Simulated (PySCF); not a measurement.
C8H6O2

```xyz
16

C    -2.8872   -0.5211   -0.0938
C    -2.7362    0.8246   -0.2195
O    -1.4389    1.1613   -0.2148
C    -0.7295    0.0169   -0.0839
C     0.7294    0.0806   -0.0323
C     1.5793    0.1943    1.0310
C     2.8877    0.1881    0.4924
C     2.7349    0.0711   -0.8539
O     1.4373    0.0053   -1.1826
C    -1.5781   -1.0506   -0.0048
H    -3.8065   -1.0691   -0.0673
H    -3.4484    1.6200   -0.3162
H     1.3030    0.2722    2.0624
H     3.8076    0.2607    1.0351
H     3.4461    0.0246   -1.6547
H    -1.3005   -2.0790    0.1028
```

Geometry: GFN2-xTB.

Level of theory: PySCF 2.14.0, revPBE/pcSseg-1, SCF density, gas phase, non-relativistic.

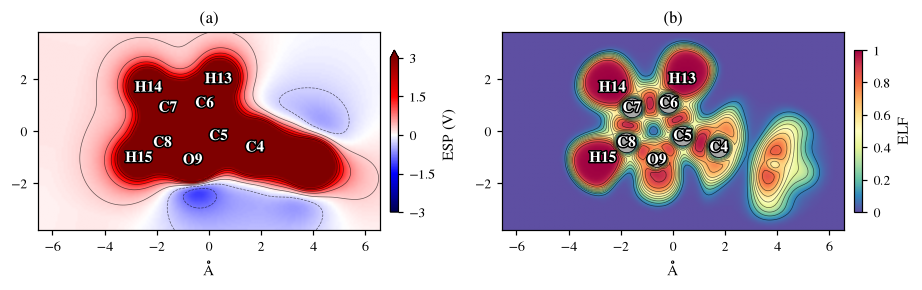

Figure 1. (a) electrostatic potential; (b) electron localisation function on the plane of atoms C4, C5 and C6. Grey discs cover the atomic cores in the ELF map.

**Read the bonding off the picture.**

Atoms in the plane: C, O and H. C–O (1.34 Å): the ELF peaks at about 0.90 between the atoms, as expected for a shared but strongly polarised pair. C–C (1.37 Å): the ELF peaks at about 0.95 between the atoms: localised, covalent bonding. C–H (1.07 Å): the ELF climbs to about 1 towards the hydrogen, as it does in any bond to H; an ordinary covalent bond to hydrogen. C–C (1.41 Å): the ELF peaks at about 0.95 between the atoms, as expected for a covalent bond. C–C (1.46 Å): the ELF peaks at about 0.95 between the atoms: a shared electron pair. The ELF also peaks beside O9, away from the bonds: lone-pair regions. In this plane, outside the dense part of the molecule, the potential is most negative (−1.1 V) near O9.

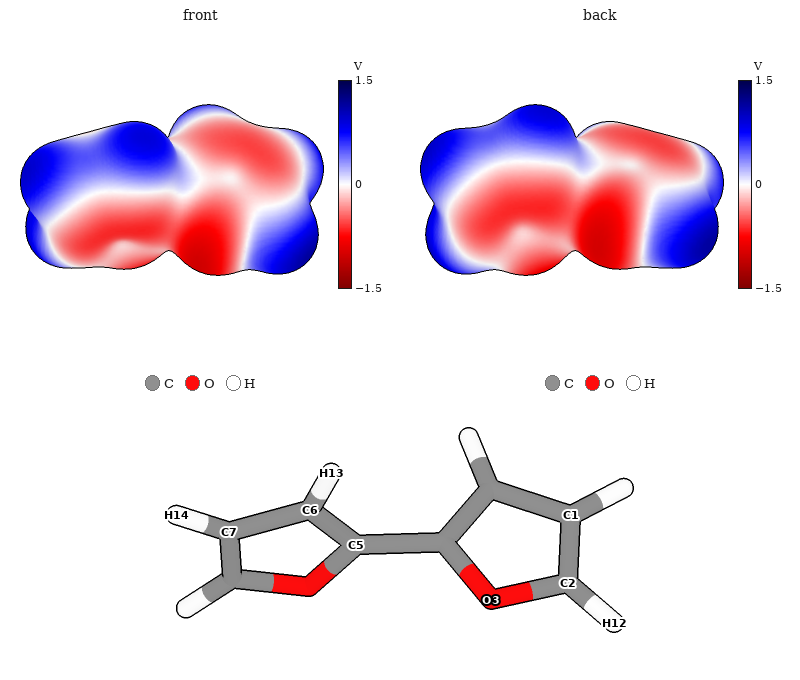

Figure 2. The molecular electrostatic potential painted on the density surface at 0.002 e/bohr³, seen from the front and from behind; red is negative and blue positive. The bare structure is drawn below in the same view.

**Which sites attract a positive test charge, and which a negative one?**

A positive charge is drawn to the negative regions and a negative charge to the positive ones. The most negative region (about −1.0 V, or −23 kcal/mol for a unit charge) lies over O3 and O9, the most positive (about +1.1 V, or +25 kcal/mol for a unit charge) over H12 and H15.

**How polar is the molecule by this calculation?**

Its dipole moment is 0.68 D.

Timing: the revPBE/pcSseg-1 NMR shielding run behind this (16 atoms in its input) took 42 s on one thread of Arm Neoverse V2, with a peak memory of 0.71 GiB. The host was shared, so the time is rough.
